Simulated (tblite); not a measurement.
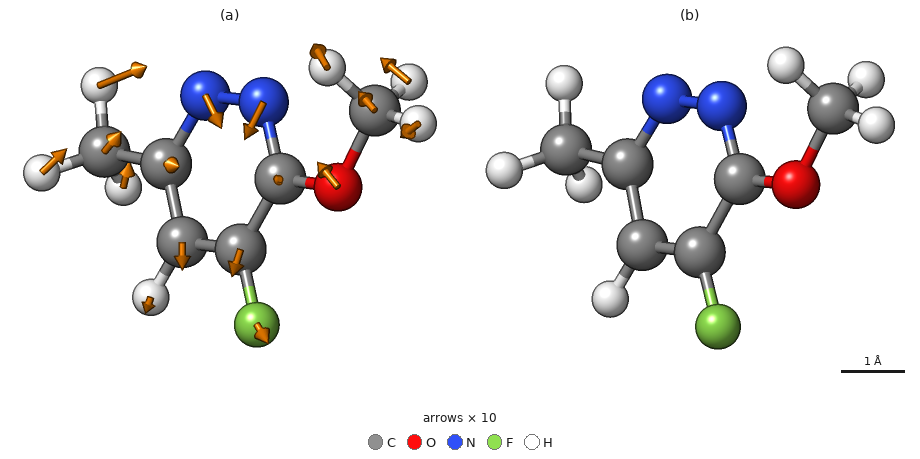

The structure of C₆H₇FN₂O before (left) and after (right) a relaxation, at one scale. The orange arrows give the displacements, 10 times their true length.

A ball-and-stick model, seen from a free direction.

The calculation used GFN2-xTB geometry optimisation, gas phase in tblite. 

Describe what moved and what it gained.

After 36 geometry steps the energy has fallen by 28.7 kJ/mol. The largest move after the best rigid fit is that of an H atom, 0.11 Å. Largest moves by element: H 0.11 Å, N 0.07 Å, O 0.06 Å, C 0.05 Å, F 0.04 Å. Some distances before and after: N–N 1.371 → 1.304 Å, C–N 1.365 → 1.319 Å, C–C 1.384 → 1.416 Å, C–O 1.365 → 1.334 Å. Bond angles that change, for instance: H–C–H 107.8° → 110.7°, O–C–H 108.3° → 105.7°, C–N–N 119.3° → 121.5°. The run took 0.39 s on 1 thread of Arm Neoverse N1, with other jobs on the host.
